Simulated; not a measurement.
# N on the C site in C: how the atoms around it move

N on the C site in C, a crystal with space group Fd3̄m: neutral, in a supercell of 64 atoms whose total spin moment was set to 1 μB. The atoms were relaxed with LDA.

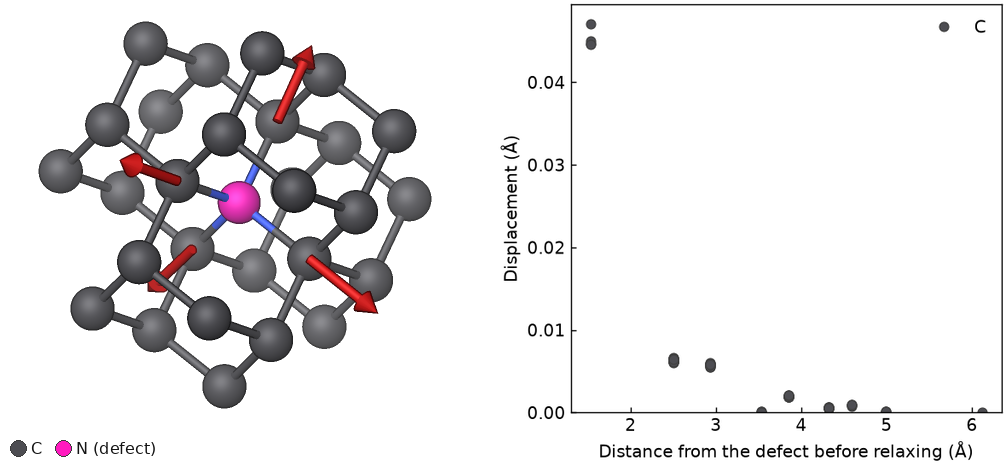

Left: the surroundings of the defect before relaxing, with arrows 32 times as long as the displacements. Right: how far each other atom moves.

The nearest neighbours of the N atom are four C. Their distance from it grows from 1.53 to 1.57 Å on average. The largest displacement of another atom is 0.05 Å; beyond 3.5 Å, half the shortest distance between a defect and its periodic image, no atom moves by more than 0.01 Å.

The run (relaxation of atoms, LDA, spin-polarised, C63N, 64 atoms, k-mesh 1×1×1, cutoff 750 eV) took 32 s on 4 threads of Arm Neoverse V2, shared host.
